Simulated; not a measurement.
AlFH₇NO₂Si₂ (SMILES N[Si](O)(F)[O][AlH][SiH3])

The calculation's input:

```
crystal:
  periodic: [false, false, false]
  atoms:
    - { symbol: "N", position_ang: [0.055, -2.3465, -1.0787] }
    - { symbol: Si, position_ang: [-0.1382, -1.5557, 0.5301] }
    - { symbol: O, position_ang: [1.3203, -0.7999, 0.9382] }
    - { symbol: F, position_ang: [-0.3971, -2.7493, 1.6559] }
    - { symbol: O, position_ang: [-1.4174, -0.411, 0.5339] }
    - { symbol: Al, position_ang: [-0.9914, 0.9381, -0.6537] }
    - { symbol: Si, position_ang: [0.3206, 2.7736, 0.0539] }
    - { symbol: H, position_ang: [-0.5402, -1.80527, -1.72053] }
    - { symbol: H, position_ang: [0.99364, -2.26729, -1.31841] }
    - { symbol: H, position_ang: [1.1843, -0.3817, 1.8567] }
    - { symbol: H, position_ang: [-1.4596, 0.7958, -2.1553] }
    - { symbol: H, position_ang: [1.6042, 2.303, 0.5846] }
    - { symbol: H, position_ang: [0.4728, 3.6983, -1.1058] }
    - { symbol: H, position_ang: [-0.451, 3.5031, 1.1288] }
basis:
  gaussian: { orbitals: "6-31G" }
hamiltonian:
  xc: pbe0
  dispersion: d4
relax:
  f_tol: 0.015
  max_steps: 40
output:
  orbitals: {}
```

Command:

```sh
dft run input.yaml --threads 1 --pin off --max-ram 2048MiB --backend cpu --events-out ev --progress --plain --runs-dir out
```

The fields are those of the relaxed geometry.

Theory: RKS PBE0-D4/6-31G.

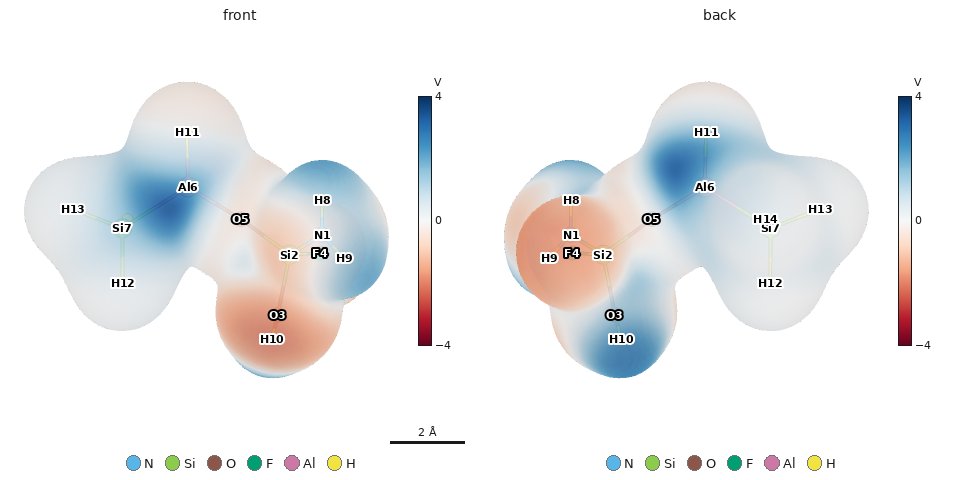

Figure 1. The electrostatic potential painted on the density surface at 0.002 e/bohr³, seen from the front and from behind; the colour scale runs from red (negative) to blue (positive).

Question: Where is the surface potential most negative and most positive?

Answer: The most negative region (about −1.9 V) lies over O3, the most positive (about +3.2 V) over Al6. O3 is a likely acceptor of a hydrogen bond.

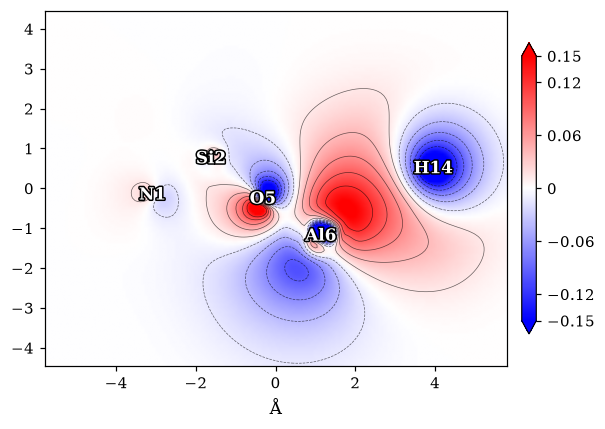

Figure 2. The LUMO on the plane of atoms N1, Si2 and O5 (values in Å⁻³ᐟ²; the overall sign is arbitrary).

Question: What is the character of this orbital?

Answer: Its weight (Hirshfeld) is mainly on Al6 (about 70 %) and O5 (about 5 %). Its energy is −1.57 eV.

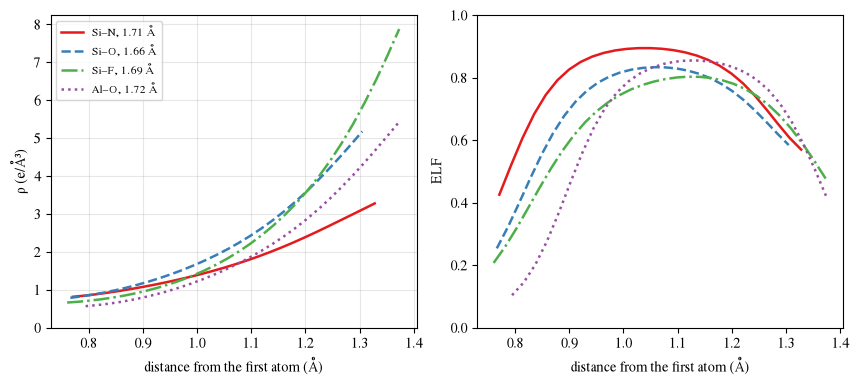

Figure 3. Total electron density and ELF along straight lines between neighbouring atoms. The curves leave out the atomic cores.

Question: What can be read from the curves?

Answer: Si–N (1.71 Å): the density is about 0.97 e/Å³ at the midpoint; the ELF peaks at about 0.90 between the atoms, as expected for a shared but strongly polarised pair.
Si–O (1.66 Å): ρ at the midpoint is about 0.92 e/Å³; the ELF peaks at about 0.85 between the atoms: a shared but strongly polarised pair.
Si–F (1.69 Å): ρ at the midpoint is about 0.79 e/Å³; the ELF peaks at about 0.80 in the valence shell of F, 0.6 Å from its nucleus, and is about 0.45 at the midpoint.
Al–O (1.72 Å): ρ at the midpoint is about 0.68 e/Å³; the ELF peaks at about 0.85 in the valence shell of O, 0.6 Å from its nucleus, and is about 0.30 at the midpoint.

Timing: the PBE0-D4/6-31G relaxation behind this (14 atoms in its input) took 4.2 min on one thread of Arm Neoverse V2, with a peak memory of 0.23 GiB. The host was shared, so the time is rough. The program was a development build.
